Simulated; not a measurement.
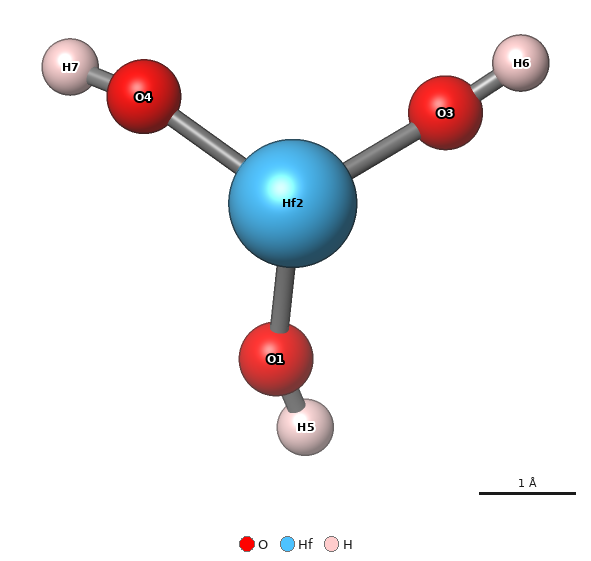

*The starting structure (ball-and-stick view, seen at a tilt; atoms are numbered from 1 in the order of the input). Sticks mark near contacts.*

Bond lengths as drawn: Hf–O 1.93 Å and H–O 0.95 Å.

Run report: HfH3O3, geometry relaxation

HfH3O3, multiplicity 2, computed with wB97X-V/def2-SVP, UKS, core potentials def2-SVP.

Figures and captions count atoms from 1; the log counts them from 0 in places.

## What the program printed
```
The last accepted step is kept in runs//last_step.txt (removed where the run ends without a failure and the disk answers)
Functional definition: wB97X-V
  name "wB97X-V"
  parameter omega = 0.3/bohr
  parameter cx = 0.167
  parameter cx1 = 0.603
  parameter cx2 = 1.194
  parameter css0 = 0.556
  parameter css1 = -0.257
  parameter cos0 = 1.219
  parameter cos1 = -1.850
  parameter b = 6.0
  parameter c = 0.01
  exchange = spin_sum(e_x_unif_sr(omega)*poly(b97_u_x, 1 - cx, cx1, cx2)) + cx*exact_x_sr(omega) + exact_x_lr(omega)
  correlation = spin_sum(e_c_pw_same_spin*poly(b97_u_same, css0, css1))
      + integral(e_c_pw_opposite_spin*poly(b97_u_opposite, cos0, cos1)) + vv10(b, c)
920 factors; integrals over basis functions are off by at most 2.6e-4 eV
242 factors; integrals over basis functions are off by at most 5.8e-6 eV
mean field evaluation 1: about -7479.7306 eV, gradient 5.8e1 eV
mean field evaluation 2: about -7469.2003 eV, gradient 8.1e1 eV
mean field evaluation 4: about -7492.5997 eV, gradient 1.7e0 eV
mean field evaluation 8: about -7492.6926 eV, gradient 1.6e-1 eV
mean field evaluation 16: about -7492.6933 eV, gradient 3.0e-4 eV
mean field -7492.69327313 eV, -275.3513990575 hartree, gradient 3.3e-5 eV, S^2 0.750944; 0 other end points of the search recorded, 0 dependent functions left out
the calculation of the forces begins
reference -7492.69327175 eV, -275.3513990068 hartree; 20, 19 occupied and 69, 70 virtual orbitals, 920 factors
relax step   1: F+E_penalty+E_count = -7492.69327313 eV  Δ(F+E_penalty+E_count) = +0.000e0 eV  max|allowed force component| = 1.381e0 eV/Å  Δτ_max = 0.0000 Å  (35 SCF iters, accepted)
these checks for a lower state are left out or cut short: starts, cluster_reference, orbital_swaps, neighbouring_geometries, increment
920 factors; integrals over basis functions are off by at most 3.4e-4 eV
242 factors; integrals over basis functions are off by at most 5.9e-6 eV
mean field -7492.90627485 eV, -275.3592267266 hartree, gradient 2.3e-5 eV, S^2 0.751020; 0 other end points of the search recorded, 0 dependent functions left out
the calculation of the forces begins
reference -7492.90627281 eV, -275.3592266516 hartree; 20, 19 occupied and 69, 70 virtual orbitals, 920 factors
relax step   2: F+E_penalty+E_count = -7492.90627485 eV  Δ(F+E_penalty+E_count) = -2.130e-1 eV  max|allowed force component| = 6.822e-1 eV/Å  Δτ_max = 0.1944 Å  (45 SCF iters, accepted)
these checks for a lower state are left out or cut short: starts, cluster_reference, orbital_swaps, neighbouring_geometries, increment
920 factors; integrals over basis functions are off by at most 3.4e-4 eV
242 factors; integrals over basis functions are off by at most 5.9e-6 eV
mean field evaluation 32: about -7492.9453 eV, gradient 1.8e0 eV
mean field -7493.03592800 eV, -275.3639913919 hartree, gradient 1.2e-5 eV, S^2 0.751057; 0 other end points of the search recorded, 0 dependent functions left out
the calculation of the forces begins
reference -7493.03592549 eV, -275.3639912996 hartree; 20, 19 occupied and 69, 70 virtual orbitals, 920 factors
relax step   3: F+E_penalty+E_count = -7493.03592800 eV  Δ(F+E_penalty+E_count) = -1.297e-1 eV  max|allowed force component| = 3.628e-1 eV/Å  Δτ_max = 0.2000 Å  (42 SCF iters, accepted)
these checks for a lower state are left out or cut short: starts, cluster_reference, orbital_swaps, neighbouring_geometries, increment
920 factors; integrals over basis functions are off by at most 2.9e-4 eV
242 factors; integrals over basis functions are off by at most 5.8e-6 eV
mean field -7493.10615110 eV, -275.3665720431 hartree, gradient 1.8e-5 eV, S^2 0.751066; 0 other end points of the search recorded, 0 dependent functions left out
the calculation of the forces begins
reference -7493.10614833 eV, -275.3665719415 hartree; 20, 19 occupied and 69, 70 virtual orbitals, 920 factors
relax step   4: F+E_penalty+E_count = -7493.10615110 eV  Δ(F+E_penalty+E_count) = -7.022e-2 eV  max|allowed force component| = 9.962e-2 eV/Å  Δτ_max = 0.2000 Å  (44 SCF iters, accepted)
these checks for a lower state are left out or cut short: starts, cluster_reference, orbital_swaps, neighbouring_geometries, increment
920 factors; integrals over basis functions are off by at most 2.9e-4 eV
242 factors; integrals over basis functions are off by at most 5.8e-6 eV
mean field -7493.11573968 eV, -275.3669244170 hartree, gradient 7.4e-6 eV, S^2 0.751070; 0 other end points of the search recorded, 0 dependent functions left out
the calculation of the forces begins
reference -7493.11573691 eV, -275.3669243153 hartree; 20, 19 occupied and 69, 70 virtual orbitals, 920 factors
relax step   5: F+E_penalty+E_count = -7493.11573968 eV  Δ(F+E_penalty+E_count) = -9.589e-3 eV  max|allowed force component| = 3.331e-2 eV/Å  Δτ_max = 0.0794 Å  (36 SCF iters, accepted)
these checks for a lower state are left out or cut short: starts, cluster_reference, orbital_swaps, neighbouring_geometries, increment
920 factors; integrals over basis functions are off by at most 2.9e-4 eV
242 factors; integrals over basis functions are off by at most 5.8e-6 eV
mean field -7493.11629689 eV, -275.3669448941 hartree, gradient 2.0e-5 eV, S^2 0.751070; 0 other end points of the search recorded, 0 dependent functions left out
the calculation of the forces begins
reference -7493.11629413 eV, -275.3669447925 hartree; 20, 19 occupied and 69, 70 virtual orbitals, 920 factors
relax step   6: F+E_penalty+E_count = -7493.11629689 eV  Δ(F+E_penalty+E_count) = -5.572e-4 eV  max|allowed force component| = 7.683e-3 eV/Å  Δτ_max = 0.0237 Å  (37 SCF iters, accepted)
920 factors; integrals over basis functions are off by at most 2.9e-4 eV
242 factors; integrals over basis functions are off by at most 5.8e-6 eV
mean field evaluation 64: about -7473.0414 eV, gradient 7.6e1 eV
```

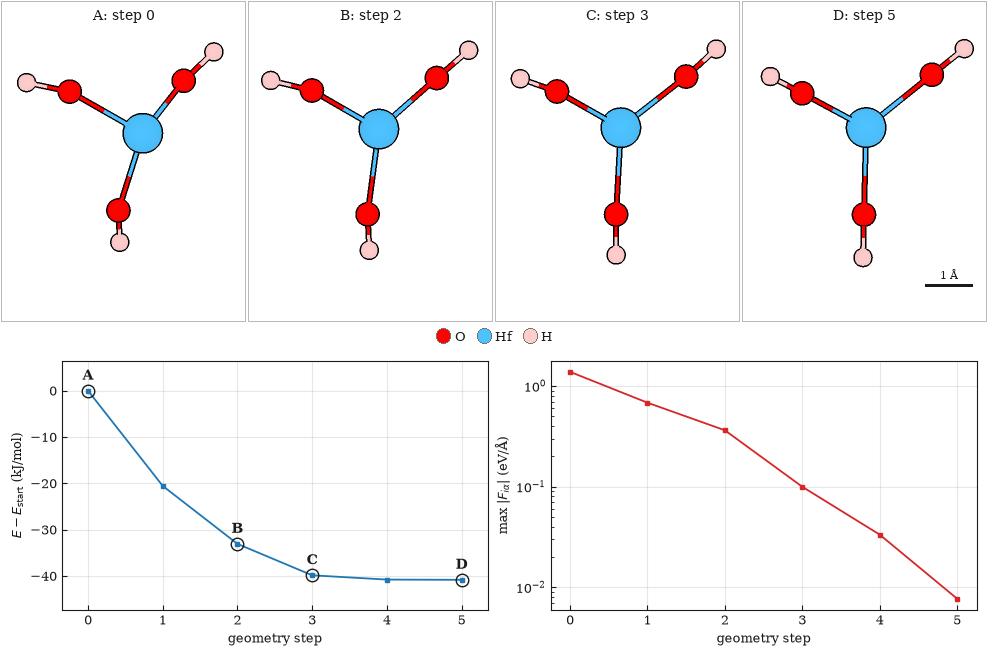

*Frames of the relaxation (ball-and-stick view, seen at a tilt) above the curves, on which the letters mark them (the first geometry is step 0 here and step 1 in the log).*

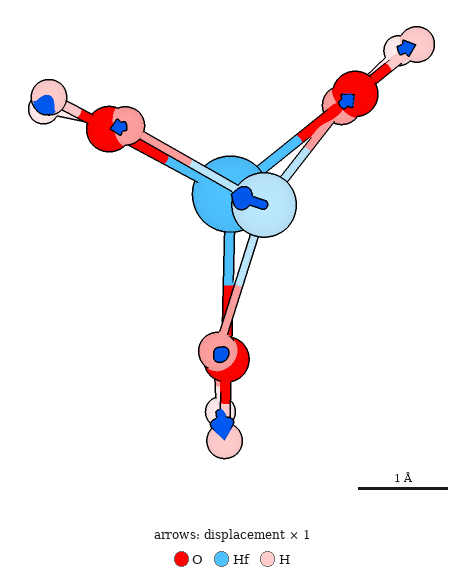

*Start (faint) and end (solid) with the displacements as blue arrows, at true length (ball-and-stick view, seen at a tilt). The two geometries are laid on each other by the best rigid fit.*

Hf2 moves most after the best rigid fit: 0.67 Å. By element the largest moves are Hf 0.67 Å, H 0.44 Å, O 0.23 Å. Distances before and after: O1–H5 0.951 → 0.956 Å. Among the angles that change: Hf2–O1–H5 155.7° → 179.6°, O1–Hf2–O3 109.3° → 120.0°, O3–Hf2–O4 109.7° → 120.0°. The energy falls by 40.8 kJ/mol in 5 geometry steps. The largest force component goes from 1.4 to 0.0077 eV/Å. (Atoms are counted from 1 in the order of the input.)

```
mean field -7493.11629689 eV, -275.3669448941 hartree, gradient 2.0e-5 eV, S^2 0.751070; 1 other end points of the search recorded, 0 dependent functions left out
the calculation of the forces begins
reference -7493.11629413 eV, -275.3669447925 hartree; 20, 19 occupied and 69, 70 virtual orbitals, 920 factors
Total energy: -7493.11629413 eV, -275.3669447925 hartree
Atom 0 at    -0.477187    -0.084879     2.017014 Å, force     0.000344    -0.000809     0.006570 eV/Å
Atom 1 at    -0.639860    -0.185358     0.091401 Å, force    -0.002386    -0.000764     0.000116 eV/Å
Atom 2 at    -0.233955    -1.839379    -0.827507 Å, force     0.000961    -0.006004    -0.003259 eV/Å
Atom 3 at    -1.220634     1.363770    -0.912755 Å, force    -0.001988     0.004988    -0.001879 eV/Å
Atom 4 at    -0.399321    -0.041450     2.968587 Å, force     0.000283     0.001337    -0.007062 eV/Å
Atom 5 at    -0.037066    -2.658177    -1.279481 Å, force    -0.000675     0.007683     0.002716 eV/Å
Atom 6 at    -1.511457     2.130214    -1.404129 Å, force     0.003462    -0.006432     0.002798 eV/Å
Dipole moment:    -0.004963    -0.002916     0.002739 e Å
```

## Trajectory as extended XYZ (Å, eV, eV/Å), 6 frames, from step=1 to step=6
```
7
Properties=species:S:1:pos:R:3:forces:R:3 step=1 energy=-7492.69327
O    -0.4655    0.0932    1.8757    0.6063   0.1589  -0.4591
Hf    0.0000    0.0000    0.0000   -1.3815  -0.1251   0.1828
O    -0.3733   -1.7781   -0.6654    0.5629   0.4361   0.1249
O    -1.0436    1.2981   -0.9846    0.7286  -0.1955   0.1008
H    -0.6500   -0.2555    2.7408   -0.1505  -0.1070   0.3576
H    -0.2136   -2.5620   -1.1793   -0.0820  -0.3974  -0.2067
H    -1.7735    1.8890   -1.1341   -0.2838   0.2300  -0.1002
7
Properties=species:S:1:pos:R:3:forces:R:3 step=2 energy=-7492.90628
O    -0.4281    0.0926    1.9440    0.2551  -0.0292  -0.1675
Hf   -0.1878   -0.0437    0.0252   -0.6822  -0.2337   0.1565
O    -0.3502   -1.8425   -0.6865    0.4664   0.1642  -0.0760
O    -1.0537    1.3451   -1.0076    0.0453   0.0982   0.0049
H    -0.6016   -0.2391    2.8242   -0.0312   0.0378   0.0818
H    -0.1500   -2.6022   -1.2352   -0.1638  -0.0197   0.0496
H    -1.7480    1.9745   -1.2110    0.1104  -0.0177  -0.0494
7
Properties=species:S:1:pos:R:3:forces:R:3 step=3 energy=-7493.03593
O    -0.4304    0.0537    1.9644    0.0668  -0.0831  -0.0262
Hf   -0.3812   -0.0940    0.0325   -0.3628  -0.0992   0.0284
O    -0.2875   -1.8774   -0.7277    0.2904   0.1127  -0.0812
O    -1.1189    1.3722   -1.0081   -0.0835   0.1112   0.0293
H    -0.5302   -0.2069    2.8809    0.0263   0.0794  -0.0372
H    -0.0904   -2.6723   -1.2253   -0.1408   0.0630   0.0745
H    -1.6809    2.1094   -1.2636    0.2037  -0.1840   0.0124
7
Properties=species:S:1:pos:R:3:forces:R:3 step=4 energy=-7493.10615
O    -0.4498   -0.0215    1.9911   -0.0444  -0.0440   0.0996
Hf   -0.5682   -0.1560    0.0669    0.0455  -0.0270  -0.0061
O    -0.2073   -1.8516   -0.7906   -0.0051  -0.0453  -0.0446
O    -1.1759    1.3628   -0.9664   -0.0888   0.0632  -0.0064
H    -0.4537   -0.1137    2.9429    0.0355   0.0418  -0.0130
H    -0.0813   -2.6790   -1.2524    0.0096   0.0140   0.0034
H    -1.5833    2.1438   -1.3384    0.0476  -0.0028  -0.0329
7
Properties=species:S:1:pos:R:3:forces:R:3 step=5 energy=-7493.11574
O    -0.4730   -0.0750    2.0125   -0.0012  -0.0071  -0.0333
Hf   -0.6186   -0.1769    0.0853   -0.0158  -0.0029   0.0026
O    -0.2265   -1.8407   -0.8227   -0.0055   0.0293   0.0130
O    -1.2152    1.3646   -0.9232    0.0123  -0.0256   0.0251
H    -0.4105   -0.0571    2.9656    0.0044   0.0080   0.0163
H    -0.0486   -2.6656   -1.2706    0.0062  -0.0110  -0.0102
H    -1.5270    2.1354   -1.3937   -0.0003   0.0094  -0.0135
7
Properties=species:S:1:pos:R:3:forces:R:3 step=6 energy=-7493.11630
O    -0.4772   -0.0849    2.0170    0.0003  -0.0008   0.0066
Hf   -0.6399   -0.1854    0.0914   -0.0024  -0.0008   0.0001
O    -0.2340   -1.8394   -0.8275    0.0010  -0.0060  -0.0033
O    -1.2206    1.3638   -0.9128   -0.0020   0.0050  -0.0019
H    -0.3993   -0.0415    2.9686    0.0003   0.0013  -0.0071
H    -0.0371   -2.6582   -1.2795   -0.0007   0.0077   0.0027
H    -1.5115    2.1302   -1.4041    0.0035  -0.0064   0.0028
```

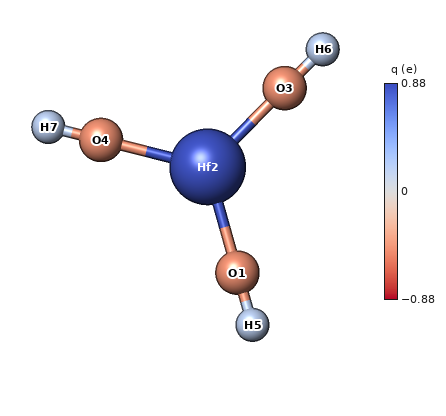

*Mulliken charges, as the colour of each atom (ball-and-stick view, seen on its broad side; atoms are numbered from 1 in the order of the input).*

By element: O −0.46, Hf +0.84 and H +0.18 e.

The run was set up as follows.

## The input
```yaml
basis:
  gaussian:
    orbitals: def2-SVP
crystal:
  periodic: [false, false, false]
  atoms:
    - {symbol: O, position_ang: [-0.465480, 0.093230, 1.875660]}
    - {symbol: Hf, position_ang: [-0.000030, -0.000030, -0.000040]}
    - {symbol: O, position_ang: [-0.373310, -1.778130, -0.665360]}
    - {symbol: O, position_ang: [-1.043620, 1.298150, -0.984570]}
    - {symbol: H, position_ang: [-0.650000, -0.255480, 2.740830]}
    - {symbol: H, position_ang: [-0.213580, -2.562040, -1.179310]}
    - {symbol: H, position_ang: [-1.773460, 1.889040, -1.134080]}
magnetization:
  spin_polarized: true
  initial_magnetization: 1
hamiltonian:
  xc: {name: wB97X-V}
relax: {}
```

Launch command:
```bash
dft run run.yaml --threads 1 --pin off --max-ram 3480MiB --events-out events.jsonl --progress --plain --runs-dir runs
```

## Summary

| quantity | value |
| --- | --- |
| outcome | converged |
| total energy | −275.366945 hartree |
| basis functions | 89 |
| largest force | 0.008 eV/Å |
| ⟨S²⟩ | 0.751 |
| SCF solution under orbital rotations | stable |
| dipole moment | 0.03 D |
| hardware | 1 thread of Arm Neoverse V2, 24 GiB of memory available, shared host |
| wall time | 2.3 min |
| peak memory | 0.41 GiB |
